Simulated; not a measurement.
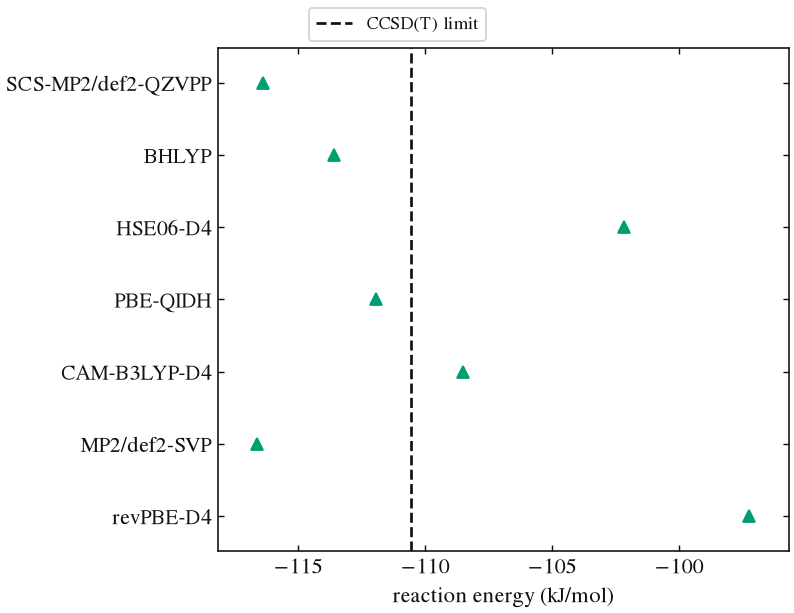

Electronic reaction energy of CH₆FGaSi (F[CH]([SiH3])[GaH2]) + C₂H₆BN (CN1BC1) → CH₅BGaN ([GaH2][N]1BC1) + C₂H₇FSi (CC(F)[SiH3]) (SMILES in brackets) at several levels (functionals in def2-TZVPP unless a basis is named), isolated molecules at PBE0-D4 triple-zeta geometries, minima by their frequencies, no zero-point or thermal terms. The line is frozen-core CCSD(T) at the basis limit (MP2 extrapolated from triple and quadruple zeta, plus CCSD(T) less MP2 in a smaller set). PBE-QIDH holds a correlation term that converges slowly with the basis, so part of the distance to the limit is basis error. No dispersion term is added to BHLYP and PBE-QIDH. The distance of SCS-MP2/def2-QZVPP and MP2/def2-SVP to the limit includes basis error.

> What do zero-point energy and temperature add?

Zero-point change 2.0 kJ/mol; at 298.15 K and 1 bar the CCSD(T) limit plus thermal terms gives an enthalpy of reaction of −109.4 and a free energy of −107.9 kJ/mol (harmonic PBE0-D4 modes, ideal gas).

> Give the values.

| level | kJ/mol | less CCSD(T) limit |
| --- | --- | --- |
| SCS-MP2/def2-QZVPP | −116.4 | −5.8 |
| BHLYP | −113.6 | −3.0 |
| HSE06-D4 | −102.2 | 8.4 |
| PBE-QIDH | −111.9 | −1.4 |
| CAM-B3LYP-D4 | −108.5 | 2.1 |
| MP2/def2-SVP | −116.6 | −6.0 |
| revPBE-D4 | −97.2 | 13.3 |
| CCSD(T) limit | −110.6 | 0.0 |

Caveats: no scalar relativity up to krypton; outer-core shells are correlated without core-valence functions, which makes the correlated values less sure.
